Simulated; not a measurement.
# 1T-BiSeBr monolayer: electron bands

1T-BiSeBr monolayer, a = 4.063 Å in the plane. These bands were taken from an LDA calculation by the program (a plane-wave cutoff of 420 eV and 12 × 12 × 1 k-points). Zero is the top of the valence band.

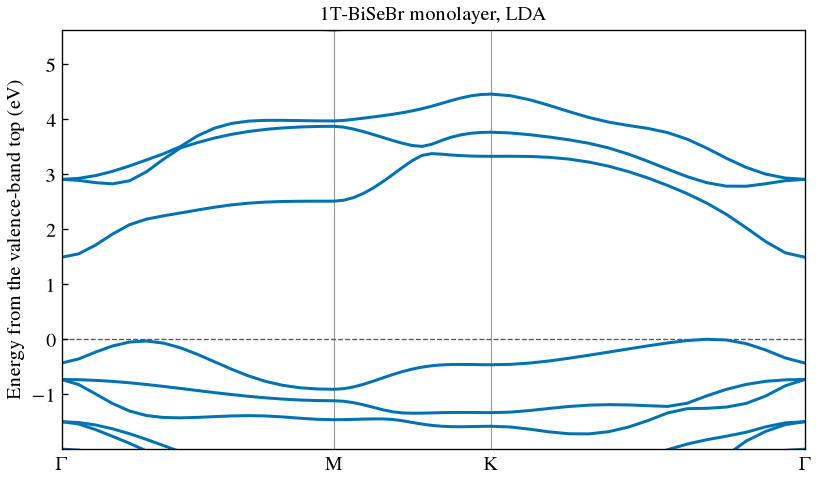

**Where on the path does the valence band peak?** Between Γ and K (about 31 % of the way from Γ).

**Where does the lowest empty state lie?** At Γ.

**Is the gap on this path direct, and how large is it?** Indirect, 1.49 eV; the smallest vertical gap is 1.91 eV.

Gaps from LDA tend to fall short of measured ones, often by a third or more. Spin–orbit coupling is left out.

The run (SCF, bands and DOS, LDA, BiSeBr, 3 atoms, k-mesh 12×12×1, cutoff 420 eV) took 7 s on 4 threads of Intel Xeon 6975P-C (Granite Rapids), shared host.
